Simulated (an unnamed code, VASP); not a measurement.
# Cross-check of SnSe between VASP and the unnamed code

Aim: how closely do two programs agree when they are given the same cell, functional and k mesh? The cell is generated by rule, not measured, and may not be a known phase. The cell is taken from a series of runs on this material, whose earlier steps may have relaxed or scaled it; both programs get it as it stands.

Main program and level: unnamed code; plane waves, with VASP 6.6.1 beside it; zone-centre phonons at PBEsol.

The structure was built from a prototype and need not be the compound's stable phase.

### 1. The starting structure

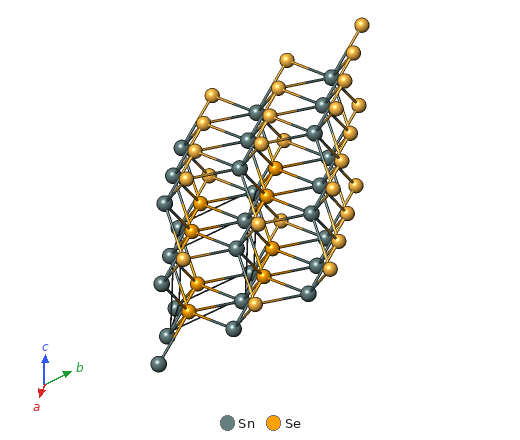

Start, viewed slightly off an axis; tin teal, selenium orange. 2×2×2 cells are drawn. Some periodic images of atoms are drawn too.

Coordinates:

```cif
data_structure
_symmetry_space_group_name_H-M 'P-6m2'
_symmetry_Int_Tables_number 187
_cell_length_a 3.9351
_cell_length_b 3.9351
_cell_length_c 3.8870
_cell_angle_alpha 90.000
_cell_angle_beta 90.000
_cell_angle_gamma 120.000
_cell_volume 52.13
loop_
_atom_site_label
_atom_site_type_symbol
_atom_site_symmetry_multiplicity
_atom_site_Wyckoff_symbol
_atom_site_fract_x
_atom_site_fract_y
_atom_site_fract_z
_atom_site_occupancy
Sn1 Sn 1 e 0.66667 0.33333 0.00000 1
Se1 Se 1 b 0.00000 0.00000 0.50000 1
```

### 2. The unnamed code: zone-centre phonons, PBEsol

The unnamed code runs on its default PAW (the set named soft_2) files.

Second derivatives magnify differences that forces hide, and they need a tight electronic threshold.

Input file input.yaml:

```yaml
crystal:
  lattice:
    - [3.8870262864, 0.0, 0.0]
    - [0.0, 1.9671712304, 3.4089771375]
    - [0.0, -1.9671712304, 3.4089771375]
  atoms:
    - { symbol: Sn, position: [0.0, 0.9583384328, 0.9583384328] }
    - { symbol: Se, position: [0.5, 0.2916615672, 0.2916615672] }
kpoints:
  mp_grid: { grid: [10, 12, 12] }
hamiltonian:
  xc: pbesol
scf:
  occupations: { method: methfessel_paxton, width: 0.15 }
output:
  eigenvalues: true
phonons:
  method: dfpt
```

Launch:

```bash
dft run input.yaml --threads 4 --pin off --max-ram 7168MiB --backend cpu --events-out ev --progress --plain --runs-dir out
```

Numbers of over 12 decimals in the logs are rounded to 6 here.

Log:

```text
zone centre: on kpoints.mp_grid the ground state, and the responses unless they are solved on pairs of k-points, stand on 258 of the mesh's 1440 k-points, reduced under 4 symmetry operations, with k and −k counted as one. Each operation leaves every solved displacement unchanged or reverses it
Engine: dft, aarch64-unknown-linux-gnu
Pseudopotentials: kind: paw
Pseudopotential: Sn, paw, valence charge 14, recommended cutoff 420 eV (normal), Sn.paw
Pseudopotential: Se, paw, valence charge 16, recommended cutoff 420 eV (normal), Se.paw
Functional definition: PBEsol
  exchange = pbesol_x
  correlation = pbesol_c
Crystal: 2 atoms, lattice volume = 52.133 Å³
Basis set: ecut = 420 eV, 1057 PW (Γ), exchange–correlation on 54×54×54 points (8 copies of the dense FFT grid, shifted against one another)
Bands: 19, of which v1, the nominal top of the filled ones, is band 15 counted from 1 (14 counted from 0)
Symmetry: 4 space group operations
k-points: 258 of 1440 (time reversal used)
Non-local potential: Sn, projectors of the file, l = 0: 2, l = 1: 2, l = 2: 2, l = 3: 2
Non-local potential: Se, projectors of the file, l = 0: 2, l = 1: 2, l = 2: 3, l = 3: 1
PAW form: soft (Blöchl's): semilocal exchange-correlation on the pseudo side does not see the compensation charge
PAW frozen core: Sn, regenerated for the run's functional, and the local potential with it (the file was generated under x = pbe(κ = 0.804, μ = 0.219515), c = pbe(β = 0.066725))
PAW frozen core: Se, regenerated for the run's functional, and the local potential with it (the file was generated under x = pbe(κ = 0.804, μ = 0.219515), c = pbe(β = 0.066725))
PAW one-centre angular grid: Sn, 590 points (default); XC on 64 Gauss nodes
PAW one-centre angular grid: Se, 590 points (default); XC on 64 Gauss nodes
Initial density: superposition of atomic densities (neutral atoms: chi_scale 0, normalization atom), corrected by the library's trained network
Initial wavefunctions: pseudopotential atomic-orbital guess
Functional: x = pbesol(κ = 0.804, μ = 0.123457), c = pbesol(β = 0.046)
SCF iter   1: F=—  HF=-11374.610765 eV  |F-HF|=—  |Δ(HF+E_count)|=         —  Δρ=3.56e-3  dr2=9.64e-3  ethr=1.77e-3  ⟨swp⟩=5.3  Hψ=23186  notcnv=0
preconditioner: auto → Kerker (q_TF=auto, 2.488 Å⁻¹)  [metal: Δε(μ)=0.001 eV  Ē_g=17.418 eV  σ=0.150 eV  W_gap=0.01  n_scr=20 (ndim 8)  ℏωp=23.0 eV  f_vac=0.005  D(μ)=0.63/eV (n_scr^D=0)]
SCF iter   2: F=—  HF=-11374.607564 eV  |F-HF|=—  |Δ(HF+E_count)|=   3.20e-3  S|Δr|=    0.00e0  Δρ=1.93e-3  dr2=2.76e-3  ethr=3.21e-5  ⟨swp⟩=2.0  Hψ=7293  notcnv=0
SCF iter   3: F=—  HF=-11374.607210 eV  |F-HF|=—  |Δ(HF+E_count)|=   3.55e-4  S|Δr|=    0.00e0  Δρ=5.58e-4  dr2=2.21e-4  ethr=9.20e-6  ⟨swp⟩=2.8  Hψ=7506  notcnv=0
SCF iter   4: F=—  HF=-11374.607198 eV  |F-HF|=—  |Δ(HF+E_count)|=   1.17e-5  S|Δr|=    0.00e0  Δρ=1.95e-4  dr2=2.38e-5  ethr=7.35e-7  ⟨swp⟩=2.4  Hψ=7451  notcnv=0
SCF iter   5: F=—  HF=-11374.607197 eV  |F-HF|=—  |Δ(HF+E_count)|=   6.52e-7  S|Δr|=    0.00e0  Δρ=6.60e-5  dr2=4.25e-6  ethr=7.92e-8  ⟨swp⟩=2.0  Hψ=8086  notcnv=0
SCF iter   6: F=—  HF=-11374.607198 eV  |F-HF|=—  |Δ(HF+E_count)|=   7.10e-7  S|Δr|=    0.00e0  Δρ=2.32e-5  dr2=4.15e-7  ethr=1.42e-8  ⟨swp⟩=2.0  Hψ=8773  notcnv=0
SCF iter   7: F=—  HF=-11374.607198 eV  |F-HF|=—  |Δ(HF+E_count)|=   2.72e-7  S|Δr|=    0.00e0  Δρ=1.16e-5  dr2=7.05e-8  ethr=1.38e-9  ⟨swp⟩=2.0  Hψ=8775  notcnv=0
SCF iter   8: F=—  HF=-11374.607198 eV  |F-HF|=—  |Δ(HF+E_count)|=   4.35e-8  S|Δr|=    0.00e0  Δρ=2.72e-6  dr2=5.65e-9  ethr=2.35e-10  ⟨swp⟩=2.0  Hψ=8773  notcnv=0
SCF iter   9: F=—  HF=-11374.607198 eV  |F-HF|=—  |Δ(HF+E_count)|=  7.42e-10  S|Δr|=    0.00e0  Δρ=5.49e-7  dr2=2.66e-10  ethr=1.88e-11  ⟨swp⟩=2.8  Hψ=8761  notcnv=0
SCF iter  10: F=—  HF=-11374.607198 eV  |F-HF|=—  |Δ(HF+E_count)|=  2.18e-11  S|Δr|=    0.00e0  Δρ=1.31e-7  dr2=1.50e-11  ethr=1.00e-12  ⟨swp⟩=2.3  Hψ=7251  notcnv=0
SCF iter  11: F=-11374.607198 eV  HF=-11374.607198 eV  |F-HF|=3.64e-12  |Δ(HF+E_count)|=  3.64e-12  S|Δr|=    0.00e0  Δρ=4.27e-8  dr2=1.38e-12  ethr=1.00e-12  ⟨swp⟩=5.4  Hψ=19062  notcnv=0
SCF 1 converged in 11 iterations: F = -11374.607198 eV  dr2 = 1.38e-12
  greatest PAW one-centre occupation: 1.000 electrons in one spin orbital (limit 2), on the Se atom at site 1 (counted from 0), in its partial waves of l = 2
DFPT response loops at Γ: preconditioner auto → Kerker (q_TF=auto, 2.488 Å⁻¹) (partly filled bands, converged f_vac=0.005); β = 1.00, the filter's whole step (`scf.mixing.beta` (0.50) is not read by the response loops under this deck's `scf.mixing.preconditioner`; to damp them name `kerker` or `kerker_dos`, under which they read `scf.mixing.beta`, and type it under 1.00, their step now; both keys bind the ground state too); Broyden in place of MSR1
SCF converged after 11 iterations
Stability not checked: this state was not tested for a lower state beside it, because cold or Methfessel-Paxton smearing, or corrected tetrahedra, fill the levels in a way that the test cannot read (fill_not_monotonic; see scf.lower_state_search)
Free energy (F): -11374.607198 eV
Harris-Foulkes:  -11374.607198 eV  (|F-HF|=3.64e-12)
Internal energy: -11374.607960 eV  (E = F + TS)
E sigma→0 (E₀):  -11374.607388 eV
Entropy (-TS):   0.000763 eV (0.381 meV/atom)
Fermi energy:    9.474949 eV
--- Per-component energies (eV) ---
  E_band       = -462.863935
  E_kinetic    = 304.278090
  E_local      = -3259.195884  (includes V_loc(G=0)·N_el)
  E_nonlocal   = -623.540448
  E_hartree    = 1721.520092
  E_xc         = -483.525724
  E_vxc        = -195.855195  (∫ρ·V_xc dr)
  E_paw        = -5929.634053  (= ΣΔE_a)
  E_vpaw       = -131.590086  (= ΣTr[D̂ρ^β])
  E_aug_tail   = -0.000598  (compensation charges beyond the density's cutoff)
  E_ewald      = -3105.802724
  E_core_change = 1.293290  (= ΣΔE_core)
  E_smearing   = 0.000763  (= −TS)
  E_closure    = 0.000000  (closes the sum)
  Σ components = -11374.607198   (vs F -11374.607198, Δ=0.00e0)
--- Band table (eV; the first three rows and the last of 258) ---
  k-point 0: bands = [... 11 lower, 4.1075, 6.3970, 7.8057, 7.8080, 12.7160, 12.7208, 13.5779, 15.8705]
  k-point 1: bands = [... 11 lower, 3.9471, 6.4658, 7.6877, 7.7757, 12.3735, 12.9110, 13.8515, 15.5544]
  k-point 2: bands = [... 11 lower, 3.5035, 6.6654, 7.3998, 7.7207, 11.7771, 13.3945, 14.4806, 14.8008]
  k-point 257: bands = [... 11 lower, 2.9330, 4.5360, 4.8738, 7.8386, 11.0279, 12.0559, 12.0787, 18.6617]
--- Phonons (Γ-DFPT): 6 representative perturbations + reference, on 258 of 1440 k-points (Σ response iterations 17) ---
  k mesh reduced under 4 symmetry operations, with k and −k counted as one. Each operation leaves every solved displacement unchanged or reverses it
  ASR residual: 1.968e-5 → 0.000e0 eV/Å²; symmetrization residual: 5.769e-6 eV/Å²
  ASR residual per site (eV/Å²): 1.38e-5 1.97e-5
  Γ frequencies (cm⁻¹): -71.12 0.00 0.00 0.00 103.69 103.70
  non-analytic LO–TO correction: not included (Born effective charges unavailable; polar crystals: no LO–TO splitting at Γ)
```

The job ended after 39 s (4 threads of Arm Neoverse V2, shared host).

[end of part 1 of 2]

[Lines on the potential files, build, host, timing and source positions are cut from VASP's logs without a mark.]

[Logs are printed without paths, hosts, clocks, repeated set-up lines and the standing remarks that a program may print on its own settings, such as how far it seeks lower states.]

[Hosts, paths, dates, database ids (printed as entryN), source tags and the programs' standing remarks are cut or masked in the printed files.]
